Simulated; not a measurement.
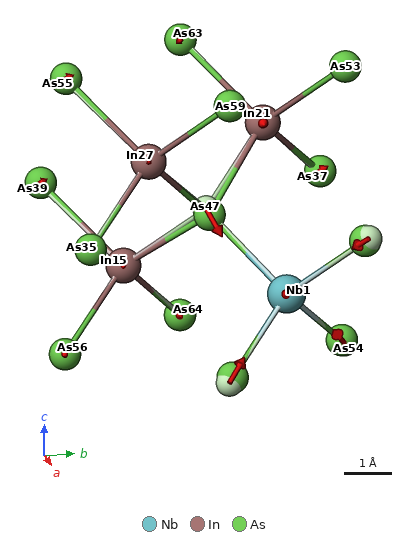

A relaxation of a defect cell of composition Nb₂In₃₀As₃₂. The starting structure is drawn faded, the final one solid; red arrows show the displacements, 5 times their true length.

Style: ball-and-stick. Shown: the atoms within 5.0 Å of the atom that moves most (axes of the cell of the calculation (origin shifted)), slightly off an axis.

The atoms of the start lie slightly off their symmetric places, so part of the fall in energy undoes that.

The calculation used an electronic-structure code, DFT, PBEsol, PAW, plane waves. Settings: plane-wave cutoff 420 eV; k-point mesh 1 × 1 × 1; mesh shifted by (0.25, 0.25, 0.25); no spin polarisation; atoms relaxed in a fixed cell; force threshold 0.03 eV/Å; at most 80 steps.

### Atoms of which element are displaced furthest, and by how much?

Arsenic: up to 0.15 Å, against 0.07 Å for indium.

### Describe the change and its energy.

The largest moves, 0.15 Å, are those of As atoms. By element the largest moves are As 0.15 Å, In 0.07 Å, Nb 0.04 Å. The cell stays as it was. Near-neighbour distances that change, for instance: As–Nb 2.664 → 2.496 Å, As–Nb 2.645 → 2.498 Å, As–Nb 2.598 → 2.520 Å, As–In 2.616 → 2.666 Å. Bond angles that change, for instance: In–As–In 110.8° → 106.6°, Nb–As–In 108.7° → 112.2°, Nb–As–In 108.7° → 111.5°. Over 4 geometry steps the energy falls by 0.842 eV per cell of the calculation. Largest force component: 0.85 eV/Å at the start, 0.013 eV/Å at the end. The run took 6.8 s on 1 × NVIDIA GB200 with 8 threads of Arm Neoverse-V2, peak memory 2.2 GiB.
